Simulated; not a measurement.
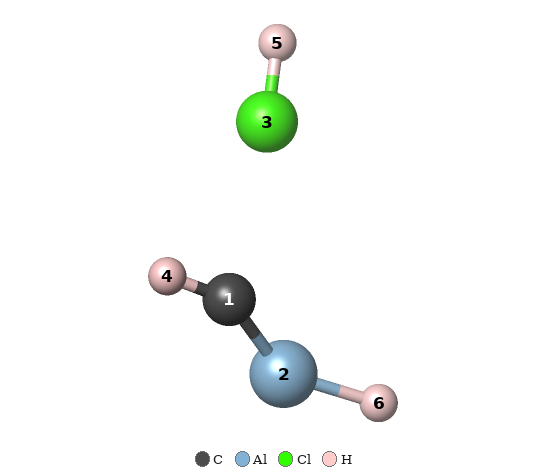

State: charge −1, singlet. The computed structure is the end point of a PBE0-D4/def2-TZVPD optimisation. No frequency run is at hand to confirm it as a minimum.

> How are the neighbours of atom 2 arranged?

Al2 has 2 neighbours (C1 at 1.76, H6 at 1.61 Å); the arrangement is bent.

> What is the geometry at C1?

C1 has 2 neighbours (Al2 at 1.76, H4 at 1.09 Å); the arrangement is bent.

Run time: the PBE0-D4/def2-TZVPD run behind this (6 atoms in its input) took 47 s on 2 threads of Arm Neoverse V1. The host was shared, and the program was a development build.
